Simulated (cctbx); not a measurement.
# Bonding in the diffraction of CaSi₂

CaSi₂ in the trigonal space group P3̄m1; a = 3.904 Å and c = 4.920 Å. Static structure factors of the conventional cell, from a PBE density from GPAW (a 450 eV cutoff and 7 × 7 × 5 k-points), are set against those of free spherical atoms at the same places. The geometry is the one relaxed with PBE.

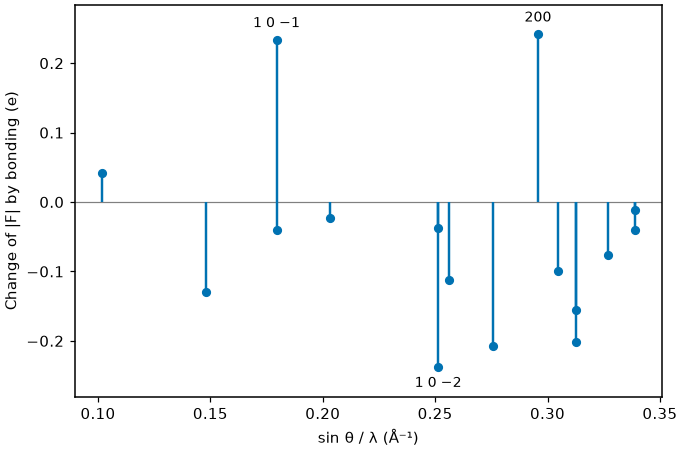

Among the reflections shown the largest change is on 200: |F| goes from 3.55 to 3.79 e, a change of +6.8 %.

| reflection | d (Å) | free atoms (e) | crystal (e) | change (e) |
| --- | --- | --- | --- | --- |
| 001 | 4.920 | 3.52 | 3.56 | 0.042 |
| 100 | 3.381 | 4.96 | 4.83 | −0.130 |
| 101 | 2.787 | 14.68 | 14.63 | −0.041 |
| 1 0 −1 | 2.787 | 32.49 | 32.73 | 0.234 |
| 002 | 2.460 | 23.51 | 23.49 | −0.023 |
| 102 | 1.989 | 22.08 | 22.04 | −0.038 |
| 1 0 −2 | 1.989 | 4.75 | 4.52 | −0.238 |
| 110 | 1.952 | 30.36 | 30.25 | −0.113 |

The structure is taken as given: this run doesn't tell whether it is the form that the compound takes at room conditions.

Unless a measurement is named, the values are calculated.

Measured cost of this study's runs, whether or not they are used above (CaSi2), all on 1 thread of Intel Xeon at 2.80GHz (Skylake/Cascade Lake), shared host:

| program | run | level | atoms | k-mesh | cutoff | wall time |
| --- | --- | --- | --- | --- | --- | --- |
| GPAW | SCF and density | PBE | 3 | 7×7×5 | 450 eV | 25 s |
| cctbx | structure factors | – | – | – | – | 0.53 s |

Each time is that of one step. Some steps read the files of earlier runs, which need not all be listed here.
